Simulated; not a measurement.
## Molecular dynamics, with input and output: SiH4SClO (charge +1) (part 1 of 5)

SiH4SClO, charge +1, computed with RKS PBE/def2-SVP.

It belongs to a series of runs on one base structure; here: dynamics from the highest image of the converged band. Figures and captions count atoms from 1; the log counts them from 0 in places.

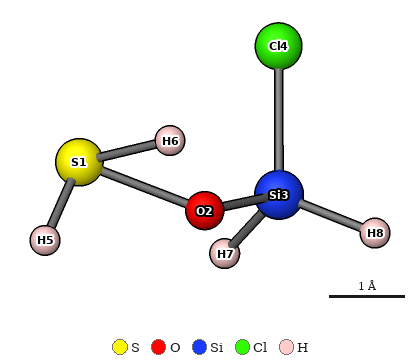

*The input geometry (ball-and-stick view, seen at a tilt; atoms are numbered from 1 in the order of the input).*

Bond lengths as drawn: Cl–Si 2.04 Å, H–S 1.38 to 1.49 Å, H–Si 1.49 Å, O–S 1.81 Å and O–Si 1.81 Å.

### Input file
```yaml
crystal:
  periodic: [false, false, false]
  atoms:
    - { symbol: S, position_ang: [-0.185412, 0.957194, -1.604521] }
    - { symbol: O, position_ang: [0.337218, 0.633936, 0.092869] }
    - { symbol: Si, position_ang: [-0.229292, -0.852471, 0.948524] }
    - { symbol: Cl, position_ang: [0.251524, -2.428386, -0.252958] }
    - { symbol: H, position_ang: [-0.250581, 2.319368, -1.410315] }
    - { symbol: H, position_ang: [1.161179, 0.755187, -0.993805] }
    - { symbol: H, position_ang: [-1.702687, -0.662448, 1.054532] }
    - { symbol: H, position_ang: [0.618061, -0.72239, 2.165682] }
total_charge: 1
basis:
  gaussian: { orbitals: def2-SVP }
hamiltonian:
  xc: pbe
md:
  timestep: 0.5
  n_steps: 200
  ensemble: nve
  temperature: 300.0
  initial_velocities: maxwell_boltzmann
  seed: 5315
```

Hardware: 2 threads of Arm Neoverse V1, 24 GiB of memory available, shared host.

Launch command:
```bash
dft run input.yaml --threads 2 --pin off --max-ram 3072MiB --backend cpu --events-out ev --progress --plain --runs-dir out
```

### What the program printed
```
Engine: dft, aarch64-unknown-linux-gnu
Functional definition: PBE
  parameter kappa = 0.804
  parameter beta = 0.06672455060314922
  exchange = pbe_x(kappa = kappa, mu = beta*pi^2/3)
  correlation = pbe_c(beta = beta)
971 factors; their error is unknown
mean field evaluation 1: about -33298.9340 eV, gradient 8.0e1 eV
mean field evaluation 2: about -33131.3111 eV, gradient 2.1e2 eV
mean field evaluation 4: about -33310.4235 eV, gradient 2.2e1 eV
mean field evaluation 8: about -33311.8221 eV, gradient 2.6e-1 eV
mean field evaluation 16: about -33311.7558 eV, gradient 3.0e-4 eV
mean field -33311.75577480 eV, -1224.1844452048 hartree, gradient 4.3e-5 eV, S^2 0.000000; 0 other end points of the search recorded, 0 dependent functions left out
the calculation of the forces begins
reference -33311.75580550 eV, -1224.1844463331 hartree; 29, 29 occupied and 59, 59 virtual orbitals, 971 factors
md step     0: t =     0.00 fs  T =   300.0 K  F+E_penalty+E_count = -33311.75577480 eV  E_kin = 0.232668 eV  conserved = -33311.52310680 eV  (27 SCF iters)
these checks for a lower state are left out or cut short: starts, cluster_reference, orbital_swaps, neighbouring_geometries, increment
971 factors; their error is unknown
mean field -33311.75208449 eV, -1224.1843095884 hartree, gradient 7.2e-6 eV, S^2 0.000000; 0 other end points of the search recorded, 0 dependent functions left out
the calculation of the forces begins
reference -33311.75211507 eV, -1224.1843107122 hartree; 29, 29 occupied and 59, 59 virtual orbitals, 971 factors
md step     1: t =     0.50 fs  T =   295.3 K  F+E_penalty+E_count = -33311.75208449 eV  E_kin = 0.228992 eV  conserved = -33311.52309244 eV  (28 SCF iters)
[... from here on the SCF iterations and repeated set-up lines of each step are left out, up to the last step ...]
md step     2: t =     1.00 fs  T =   281.9 K  F+E_penalty+E_count = -33311.74161509 eV  E_kin = 0.218626 eV  conserved = -33311.52298898 eV  (29 SCF iters)
md step     3: t =     1.50 fs  T =   262.1 K  F+E_penalty+E_count = -33311.72611178 eV  E_kin = 0.203302 eV  conserved = -33311.52281002 eV  (28 SCF iters)
md step     4: t =     2.00 fs  T =   239.7 K  F+E_penalty+E_count = -33311.70847030 eV  E_kin = 0.185875 eV  conserved = -33311.52259580 eV  (28 SCF iters)
md step     5: t =     2.50 fs  T =   218.8 K  F+E_penalty+E_count = -33311.69209437 eV  E_kin = 0.169689 eV  conserved = -33311.52240534 eV  (29 SCF iters)
md step     6: t =     3.00 fs  T =   203.3 K  F+E_penalty+E_count = -33311.67998335 eV  E_kin = 0.157687 eV  conserved = -33311.52229595 eV  (29 SCF iters)
md step     7: t =     3.50 fs  T =   195.4 K  F+E_penalty+E_count = -33311.67385557 eV  E_kin = 0.151556 eV  conserved = -33311.52230004 eV  (28 SCF iters)
md step     8: t =     4.00 fs  T =   195.0 K  F+E_penalty+E_count = -33311.67365524 eV  E_kin = 0.151244 eV  conserved = -33311.52241112 eV  (28 SCF iters)
md step     9: t =     4.50 fs  T =   199.9 K  F+E_penalty+E_count = -33311.67764804 eV  E_kin = 0.155060 eV  conserved = -33311.52258817 eV  (28 SCF iters)
md step    10: t =     5.00 fs  T =   206.6 K  F+E_penalty+E_count = -33311.68304254 eV  E_kin = 0.160268 eV  conserved = -33311.52277467 eV  (29 SCF iters)
md step    11: t =     5.50 fs  T =   211.4 K  F+E_penalty+E_count = -33311.68685625 eV  E_kin = 0.163935 eV  conserved = -33311.52292110 eV  (29 SCF iters)
md step    12: t =     6.00 fs  T =   211.1 K  F+E_penalty+E_count = -33311.68669475 eV  E_kin = 0.163697 eV  conserved = -33311.52299807 eV  (29 SCF iters)
md step    13: t =     6.50 fs  T =   204.0 K  F+E_penalty+E_count = -33311.68122941 eV  E_kin = 0.158230 eV  conserved = -33311.52299894 eV  (28 SCF iters)
md step    14: t =     7.00 fs  T =   190.0 K  F+E_penalty+E_count = -33311.67032455 eV  E_kin = 0.147390 eV  conserved = -33311.52293475 eV  (29 SCF iters)
md step    15: t =     7.50 fs  T =   170.3 K  F+E_penalty+E_count = -33311.65488784 eV  E_kin = 0.132062 eV  conserved = -33311.52282591 eV  (29 SCF iters)
md step    16: t =     8.00 fs  T =   146.8 K  F+E_penalty+E_count = -33311.63656365 eV  E_kin = 0.113869 eV  conserved = -33311.52269487 eV  (29 SCF iters)
md step    17: t =     8.50 fs  T =   122.3 K  F+E_penalty+E_count = -33311.61737808 eV  E_kin = 0.094814 eV  conserved = -33311.52256401 eV  (29 SCF iters)
md step    18: t =     9.00 fs  T =    99.2 K  F+E_penalty+E_count = -33311.59939455 eV  E_kin = 0.076946 eV  conserved = -33311.52244823 eV  (28 SCF iters)
md step    19: t =     9.50 fs  T =    80.0 K  F+E_penalty+E_count = -33311.58443570 eV  E_kin = 0.062073 eV  conserved = -33311.52236252 eV  (28 SCF iters)
md step    20: t =    10.00 fs  T =    66.5 K  F+E_penalty+E_count = -33311.57385698 eV  E_kin = 0.051541 eV  conserved = -33311.52231581 eV  (28 SCF iters)
md step    21: t =    10.50 fs  T =    59.4 K  F+E_penalty+E_count = -33311.56839765 eV  E_kin = 0.046085 eV  conserved = -33311.52231303 eV  (28 SCF iters)
md step    22: t =    11.00 fs  T =    59.0 K  F+E_penalty+E_count = -33311.56810168 eV  E_kin = 0.045747 eV  conserved = -33311.52235423 eV  (28 SCF iters)
md step    23: t =    11.50 fs  T =    64.3 K  F+E_penalty+E_count = -33311.57231949 eV  E_kin = 0.049885 eV  conserved = -33311.52243415 eV  (28 SCF iters)
md step    24: t =    12.00 fs  T =    73.8 K  F+E_penalty+E_count = -33311.57980136 eV  E_kin = 0.057261 eV  conserved = -33311.52254069 eV  (28 SCF iters)
md step    25: t =    12.50 fs  T =    85.4 K  F+E_penalty+E_count = -33311.58889748 eV  E_kin = 0.066243 eV  conserved = -33311.52265490 eV  (28 SCF iters)
md step    26: t =    13.00 fs  T =    96.9 K  F+E_penalty+E_count = -33311.59786742 eV  E_kin = 0.075116 eV  conserved = -33311.52275172 eV  (28 SCF iters)
md step    27: t =    13.50 fs  T =   106.3 K  F+E_penalty+E_count = -33311.60527894 eV  E_kin = 0.082475 eV  conserved = -33311.52280373 eV  (28 SCF iters)
md step    28: t =    14.00 fs  T =   113.0 K  F+E_penalty+E_count = -33311.61043276 eV  E_kin = 0.087646 eV  conserved = -33311.52278701 eV  (28 SCF iters)
md step    29: t =    14.50 fs  T =   117.4 K  F+E_penalty+E_count = -33311.61370827 eV  E_kin = 0.091014 eV  conserved = -33311.52269408 eV  (29 SCF iters)
md step    30: t =    15.00 fs  T =   121.4 K  F+E_penalty+E_count = -33311.61667796 eV  E_kin = 0.094140 eV  conserved = -33311.52253769 eV  (29 SCF iters)
md step    31: t =    15.50 fs  T =   128.3 K  F+E_penalty+E_count = -33311.62189241 eV  E_kin = 0.099540 eV  conserved = -33311.52235256 eV  (29 SCF iters)
md step    32: t =    16.00 fs  T =   142.0 K  F+E_penalty+E_count = -33311.63233252 eV  E_kin = 0.110147 eV  conserved = -33311.52218558 eV  (28 SCF iters)
md step    33: t =    16.50 fs  T =   165.8 K  F+E_penalty+E_count = -33311.65069286 eV  E_kin = 0.128616 eV  conserved = -33311.52207639 eV  (28 SCF iters)
md step    34: t =    17.00 fs  T =   202.1 K  F+E_penalty+E_count = -33311.67878114 eV  E_kin = 0.156741 eV  conserved = -33311.52204046 eV  (28 SCF iters)
md step    35: t =    17.50 fs  T =   251.7 K  F+E_penalty+E_count = -33311.71728594 eV  E_kin = 0.195222 eV  conserved = -33311.52206398 eV  (28 SCF iters)
md step    36: t =    18.00 fs  T =   314.4 K  F+E_penalty+E_count = -33311.76598094 eV  E_kin = 0.243866 eV  conserved = -33311.52211526 eV  (28 SCF iters)
md step    37: t =    18.50 fs  T =   389.4 K  F+E_penalty+E_count = -33311.82420416 eV  E_kin = 0.302040 eV  conserved = -33311.52216417 eV  (28 SCF iters)
md step    38: t =    19.00 fs  T =   476.0 K  F+E_penalty+E_count = -33311.89133084 eV  E_kin = 0.369134 eV  conserved = -33311.52219670 eV  (29 SCF iters)
md step    39: t =    19.50 fs  T =   573.5 K  F+E_penalty+E_count = -33311.96701010 eV  E_kin = 0.444789 eV  conserved = -33311.52222066 eV  (28 SCF iters)
md step    40: t =    20.00 fs  T =   681.9 K  F+E_penalty+E_count = -33312.05108193 eV  E_kin = 0.528822 eV  conserved = -33311.52225973 eV  (28 SCF iters)
md step    41: t =    20.50 fs  T =   800.6 K  F+E_penalty+E_count = -33312.14324675 eV  E_kin = 0.620903 eV  conserved = -33311.52234369 eV  (28 SCF iters)
md step    42: t =    21.00 fs  T =   928.5 K  F+E_penalty+E_count = -33312.24263893 eV  E_kin = 0.720142 eV  conserved = -33311.52249729 eV  (28 SCF iters)
md step    43: t =    21.50 fs  T =  1063.4 K  F+E_penalty+E_count = -33312.34747279 eV  E_kin = 0.824743 eV  conserved = -33311.52273022 eV  (26 SCF iters)
md step    44: t =    22.00 fs  T =  1201.5 K  F+E_penalty+E_count = -33312.45490269 eV  E_kin = 0.931871 eV  conserved = -33311.52303138 eV  (27 SCF iters)
md step    45: t =    22.50 fs  T =  1338.1 K  F+E_penalty+E_count = -33312.56116667 eV  E_kin = 1.037795 eV  conserved = -33311.52337200 eV  (27 SCF iters)
md step    46: t =    23.00 fs  T =  1467.7 K  F+E_penalty+E_count = -33312.66198245 eV  E_kin = 1.138269 eV  conserved = -33311.52371309 eV  (27 SCF iters)
md step    47: t =    23.50 fs  T =  1584.8 K  F+E_penalty+E_count = -33312.75308513 eV  E_kin = 1.229071 eV  conserved = -33311.52401411 eV  (27 SCF iters)
md step    48: t =    24.00 fs  T =  1684.6 K  F+E_penalty+E_count = -33312.83076071 eV  E_kin = 1.306513 eV  conserved = -33311.52424731 eV  (27 SCF iters)
md step    49: t =    24.50 fs  T =  1763.7 K  F+E_penalty+E_count = -33312.89222132 eV  E_kin = 1.367820 eV  conserved = -33311.52440094 eV  (26 SCF iters)
md step    50: t =    25.00 fs  T =  1819.7 K  F+E_penalty+E_count = -33312.93575776 eV  E_kin = 1.411281 eV  conserved = -33311.52447652 eV  (28 SCF iters)
md step    51: t =    25.50 fs  T =  1851.8 K  F+E_penalty+E_count = -33312.96070373 eV  E_kin = 1.436218 eV  conserved = -33311.52448525 eV  (29 SCF iters)
md step    52: t =    26.00 fs  T =  1860.4 K  F+E_penalty+E_count = -33312.96728430 eV  E_kin = 1.442845 eV  conserved = -33311.52443955 eV  (28 SCF iters)
md step    53: t =    26.50 fs  T =  1846.6 K  F+E_penalty+E_count = -33312.95645736 eV  E_kin = 1.432112 eV  conserved = -33311.52434533 eV  (28 SCF iters)
md step    54: t =    27.00 fs  T =  1812.4 K  F+E_penalty+E_count = -33312.92983833 eV  E_kin = 1.405633 eV  conserved = -33311.52420517 eV  (29 SCF iters)
md step    55: t =    27.50 fs  T =  1760.9 K  F+E_penalty+E_count = -33312.88969564 eV  E_kin = 1.365677 eV  conserved = -33311.52401843 eV  (29 SCF iters)
md step    56: t =    28.00 fs  T =  1695.8 K  F+E_penalty+E_count = -33312.83896427 eV  E_kin = 1.315173 eV  conserved = -33311.52379144 eV  (28 SCF iters)
md step    57: t =    28.50 fs  T =  1621.5 K  F+E_penalty+E_count = -33312.78114370 eV  E_kin = 1.257598 eV  conserved = -33311.52354542 eV  (29 SCF iters)
md step    58: t =    29.00 fs  T =  1543.0 K  F+E_penalty+E_count = -33312.71996990 eV  E_kin = 1.196652 eV  conserved = -33311.52331755 eV  (28 SCF iters)
md step    59: t =    29.50 fs  T =  1464.4 K  F+E_penalty+E_count = -33312.65885756 eV  E_kin = 1.135708 eV  conserved = -33311.52314966 eV  (29 SCF iters)
md step    60: t =    30.00 fs  T =  1388.9 K  F+E_penalty+E_count = -33312.60026583 eV  E_kin = 1.077193 eV  conserved = -33311.52307255 eV  (29 SCF iters)
md step    61: t =    30.50 fs  T =  1318.0 K  F+E_penalty+E_count = -33312.54524153 eV  E_kin = 1.022152 eV  conserved = -33311.52308972 eV  (28 SCF iters)
md step    62: t =    31.00 fs  T =  1251.0 K  F+E_penalty+E_count = -33312.49337085 eV  E_kin = 0.970196 eV  conserved = -33311.52317481 eV  (29 SCF iters)
md step    63: t =    31.50 fs  T =  1186.1 K  F+E_penalty+E_count = -33312.44317611 eV  E_kin = 0.919891 eV  conserved = -33311.52328551 eV  (29 SCF iters)
md step    64: t =    32.00 fs  T =  1121.0 K  F+E_penalty+E_count = -33312.39276780 eV  E_kin = 0.869387 eV  conserved = -33311.52338071 eV  (28 SCF iters)
md step    65: t =    32.50 fs  T =  1053.5 K  F+E_penalty+E_count = -33312.34047426 eV  E_kin = 0.817037 eV  conserved = -33311.52343735 eV  (29 SCF iters)
md step    66: t =    33.00 fs  T =   982.2 K  F+E_penalty+E_count = -33312.28522267 eV  E_kin = 0.761771 eV  conserved = -33311.52345203 eV  (29 SCF iters)
md step    67: t =    33.50 fs  T =   906.7 K  F+E_penalty+E_count = -33312.22662317 eV  E_kin = 0.703189 eV  conserved = -33311.52343417 eV  (29 SCF iters)
md step    68: t =    34.00 fs  T =   827.1 K  F+E_penalty+E_count = -33312.16484743 eV  E_kin = 0.641450 eV  conserved = -33311.52339763 eV  (29 SCF iters)
md step    69: t =    34.50 fs  T =   744.1 K  F+E_penalty+E_count = -33312.10044665 eV  E_kin = 0.577097 eV  conserved = -33311.52334976 eV  (29 SCF iters)
md step    70: t =    35.00 fs  T =   658.8 K  F+E_penalty+E_count = -33312.03424828 eV  E_kin = 0.510960 eV  conserved = -33311.52328850 eV  (29 SCF iters)
md step    71: t =    35.50 fs  T =   572.7 K  F+E_penalty+E_count = -33311.96740051 eV  E_kin = 0.444200 eV  conserved = -33311.52320061 eV  (28 SCF iters)
md step    72: t =    36.00 fs  T =   488.1 K  F+E_penalty+E_count = -33311.90158244 eV  E_kin = 0.378519 eV  conserved = -33311.52306319 eV  (28 SCF iters)
md step    73: t =    36.50 fs  T =   408.1 K  F+E_penalty+E_count = -33311.83934231 eV  E_kin = 0.316491 eV  conserved = -33311.52285095 eV  (27 SCF iters)
md step    74: t =    37.00 fs  T =   337.7 K  F+E_penalty+E_count = -33311.78445267 eV  E_kin = 0.261904 eV  conserved = -33311.52254874 eV  (27 SCF iters)
md step    75: t =    37.50 fs  T =   283.5 K  F+E_penalty+E_count = -33311.74207904 eV  E_kin = 0.219908 eV  conserved = -33311.52217114 eV  (27 SCF iters)
md step    76: t =    38.00 fs  T =   253.6 K  F+E_penalty+E_count = -33311.71846594 eV  E_kin = 0.196684 eV  conserved = -33311.52178209 eV  (27 SCF iters)
md step    77: t =    38.50 fs  T =   255.8 K  F+E_penalty+E_count = -33311.71987347 eV  E_kin = 0.198376 eV  conserved = -33311.52149738 eV  (27 SCF iters)
md step    78: t =    39.00 fs  T =   295.7 K  F+E_penalty+E_count = -33311.75078267 eV  E_kin = 0.229334 eV  conserved = -33311.52144884 eV  (27 SCF iters)
md step    79: t =    39.50 fs  T =   374.2 K  F+E_penalty+E_count = -33311.81192747 eV  E_kin = 0.290207 eV  conserved = -33311.52172005 eV  (27 SCF iters)
md step    80: t =    40.00 fs  T =   485.9 K  F+E_penalty+E_count = -33311.89913794 eV  E_kin = 0.376855 eV  conserved = -33311.52228290 eV  (27 SCF iters)
md step    81: t =    40.50 fs  T =   620.0 K  F+E_penalty+E_count = -33312.00385571 eV  E_kin = 0.480861 eV  conserved = -33311.52299449 eV  (28 SCF iters)
md step    82: t =    41.00 fs  T =   762.9 K  F+E_penalty+E_count = -33312.11532202 eV  E_kin = 0.591660 eV  conserved = -33311.52366236 eV  (28 SCF iters)
md step    83: t =    41.50 fs  T =   901.7 K  F+E_penalty+E_count = -33312.22345530 eV  E_kin = 0.699318 eV  conserved = -33311.52413733 eV  (28 SCF iters)
md step    84: t =    42.00 fs  T =  1027.3 K  F+E_penalty+E_count = -33312.32107062 eV  E_kin = 0.796699 eV  conserved = -33311.52437175 eV  (27 SCF iters)
md step    85: t =    42.50 fs  T =  1134.9 K  F+E_penalty+E_count = -33312.40459296 eV  E_kin = 0.880177 eV  conserved = -33311.52441564 eV  (27 SCF iters)
md step    86: t =    43.00 fs  T =  1223.6 K  F+E_penalty+E_count = -33312.47332011 eV  E_kin = 0.948955 eV  conserved = -33311.52436483 eV  (27 SCF iters)
md step    87: t =    43.50 fs  T =  1294.1 K  F+E_penalty+E_count = -33312.52798868 eV  E_kin = 1.003685 eV  conserved = -33311.52430406 eV  (28 SCF iters)
md step    88: t =    44.00 fs  T =  1347.7 K  F+E_penalty+E_count = -33312.56951730 eV  E_kin = 1.045250 eV  conserved = -33311.52426726 eV  (27 SCF iters)
md step    89: t =    44.50 fs  T =  1385.1 K  F+E_penalty+E_count = -33312.59847092 eV  E_kin = 1.074229 eV  conserved = -33311.52424187 eV  (28 SCF iters)
md step    90: t =    45.00 fs  T =  1406.8 K  F+E_penalty+E_count = -33312.61522992 eV  E_kin = 1.091036 eV  conserved = -33311.52419387 eV  (28 SCF iters)
md step    91: t =    45.50 fs  T =  1413.7 K  F+E_penalty+E_count = -33312.62049991 eV  E_kin = 1.096404 eV  conserved = -33311.52409555 eV  (29 SCF iters)
md step    92: t =    46.00 fs  T =  1407.8 K  F+E_penalty+E_count = -33312.61574378 eV  E_kin = 1.091802 eV  conserved = -33311.52394137 eV  (28 SCF iters)
md step    93: t =    46.50 fs  T =  1392.0 K  F+E_penalty+E_count = -33312.60329194 eV  E_kin = 1.079545 eV  conserved = -33311.52374647 eV  (28 SCF iters)
md step    94: t =    47.00 fs  T =  1370.1 K  F+E_penalty+E_count = -33312.58612731 eV  E_kin = 1.062588 eV  conserved = -33311.52353883 eV  (28 SCF iters)
md step    95: t =    47.50 fs  T =  1346.3 K  F+E_penalty+E_count = -33312.56747074 eV  E_kin = 1.044123 eV  conserved = -33311.52334755 eV  (29 SCF iters)
md step    96: t =    48.00 fs  T =  1324.4 K  F+E_penalty+E_count = -33312.55033144 eV  E_kin = 1.027136 eV  conserved = -33311.52319551 eV  (28 SCF iters)
md step    97: t =    48.50 fs  T =  1307.5 K  F+E_penalty+E_count = -33312.53714385 eV  E_kin = 1.014049 eV  conserved = -33311.52309519 eV  (28 SCF iters)
md step    98: t =    49.00 fs  T =  1297.8 K  F+E_penalty+E_count = -33312.52955285 eV  E_kin = 1.006503 eV  conserved = -33311.52304957 eV  (29 SCF iters)
md step    99: t =    49.50 fs  T =  1296.2 K  F+E_penalty+E_count = -33312.52834080 eV  E_kin = 1.005284 eV  conserved = -33311.52305724 eV  (28 SCF iters)
md step   100: t =    50.00 fs  T =  1302.7 K  F+E_penalty+E_count = -33312.53343872 eV  E_kin = 1.010324 eV  conserved = -33311.52311435 eV  (29 SCF iters)
md step   101: t =    50.50 fs  T =  1316.1 K  F+E_penalty+E_count = -33312.54395866 eV  E_kin = 1.020737 eV  conserved = -33311.52322199 eV  (28 SCF iters)
md step   102: t =    51.00 fs  T =  1334.2 K  F+E_penalty+E_count = -33312.55816436 eV  E_kin = 1.034774 eV  conserved = -33311.52339077 eV  (27 SCF iters)
md step   103: t =    51.50 fs  T =  1353.5 K  F+E_penalty+E_count = -33312.57332193 eV  E_kin = 1.049682 eV  conserved = -33311.52363963 eV  (28 SCF iters)
md step   104: t =    52.00 fs  T =  1368.6 K  F+E_penalty+E_count = -33312.58543492 eV  E_kin = 1.061441 eV  conserved = -33311.52399361 eV  (28 SCF iters)
md step   105: t =    52.50 fs  T =  1372.5 K  F+E_penalty+E_count = -33312.58895469 eV  E_kin = 1.064492 eV  conserved = -33311.52446282 eV  (26 SCF iters)
md step   106: t =    53.00 fs  T =  1356.1 K  F+E_penalty+E_count = -33312.57675728 eV  E_kin = 1.051744 eV  conserved = -33311.52501326 eV  (28 SCF iters)
md step   107: t =    53.50 fs  T =  1309.2 K  F+E_penalty+E_count = -33312.54086443 eV  E_kin = 1.015350 eV  conserved = -33311.52551481 eV  (27 SCF iters)
md step   108: t =    54.00 fs  T =  1223.4 K  F+E_penalty+E_count = -33312.47453493 eV  E_kin = 0.948804 eV  conserved = -33311.52573060 eV  (28 SCF iters)
md step   109: t =    54.50 fs  T =  1096.7 K  F+E_penalty+E_count = -33312.37588854 eV  E_kin = 0.850523 eV  conserved = -33311.52536596 eV  (28 SCF iters)
md step   110: t =    55.00 fs  T =   938.6 K  F+E_penalty+E_count = -33312.25215301 eV  E_kin = 0.727912 eV  conserved = -33311.52424145 eV  (27 SCF iters)
md step   111: t =    55.50 fs  T =   772.8 K  F+E_penalty+E_count = -33312.12191049 eV  E_kin = 0.599366 eV  conserved = -33311.52254405 eV  (28 SCF iters)
md step   112: t =    56.00 fs  T =   633.0 K  F+E_penalty+E_count = -33312.01182883 eV  E_kin = 0.490903 eV  conserved = -33311.52092551 eV  (27 SCF iters)
md step   113: t =    56.50 fs  T =   550.0 K  F+E_penalty+E_count = -33311.94676893 eV  E_kin = 0.426576 eV  conserved = -33311.52019303 eV  (27 SCF iters)
```

Timing: the PBE/def2-SVP dynamics run behind this (8 atoms in its input) needed 4.5 min of wall time on 2 threads of Arm Neoverse V1. The machine was shared, so the time is rough. The program was a development build.
